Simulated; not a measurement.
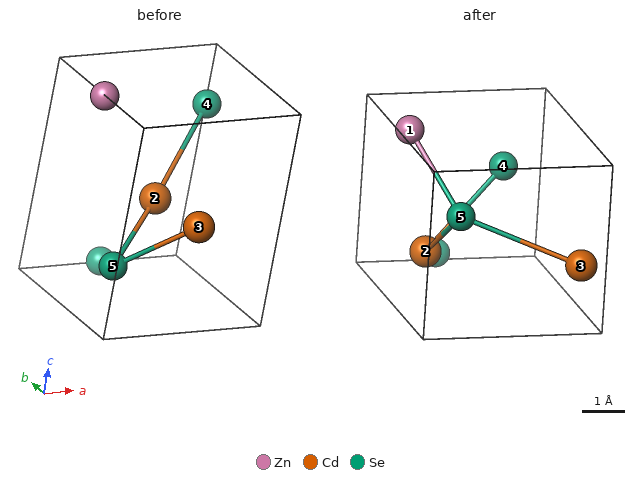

The structure of a crystal of ZnCd2Se3 (built on the CeAl2Cu3-65 type type) before (left) and after (right) a relaxation, at one scale.

The picture is a ball-and-stick view of the cell of the calculation, reduced to other axes, seen slightly off an axis. Lengths and directions refer to the drawn axes.

Case: shaken.

Level of theory: DFT, PBEsol, plane waves, PAW. (plane-wave cutoff 420 eV; k-point mesh 4 × 4 × 4; occupations fermi dirac; smearing width 0.05 eV; no spin polarisation; cell and atoms relaxed; force threshold 0.01 eV/Å; at most 120 steps)

Q: What changed between the two?

A: The run was cut off at its time limit before the relaxation converged, so the last structure is only a point on the way. The largest move relative to the cell is that of a Se atom, 1.72 Å along [2 1 3]. By element the largest moves are Se 1.72 Å, Cd 1.67 Å, Zn 1.02 Å. Cell: a 4.000 → 4.648 Å (+16.2 %), b 6.369 → 6.209 Å (−2.5 %), c 6.904 → 5.847 Å (−15.3 %), α 116.5° → 117.7°, β 90.5° → 101.7°, γ 90.1° → 83.8°. Volume −7.1 %. Near-neighbour distances that change, for instance: Cd–Se 3.250 → 6.294 Å, Cd–Se 3.084 → 5.301 Å, Se–Zn 4.246 → 2.472 Å, Se–Se 2.824 → 4.437 Å. New near contacts form, among them: Se–Zn (4.25 → 2.47 Å). Near contacts open, among them: Cd–Se (3.08 → 5.30 Å). Bond angles that change, for instance: Se–Cd–Se 174.6° → 78.5°, Se–Cd–Se 172.6° → 80.0°, Cd–Se–Cd 114.5° → 61.0°. The space group stays P1 (No. 1). Over 39 accepted moves (41 points after the start) the energy falls by 569 meV per atom. The largest force component goes from 2.3 to 0.057 eV/Å. Pressure: 3.37 GPa at the start and 0.03 GPa at the end. The line search rejected the trial steps at points 24, 31 of the run, counted from 0. Cost: 25 min on 2 threads of Arm Neoverse N1 (shared host), peak memory 0.69 GiB.
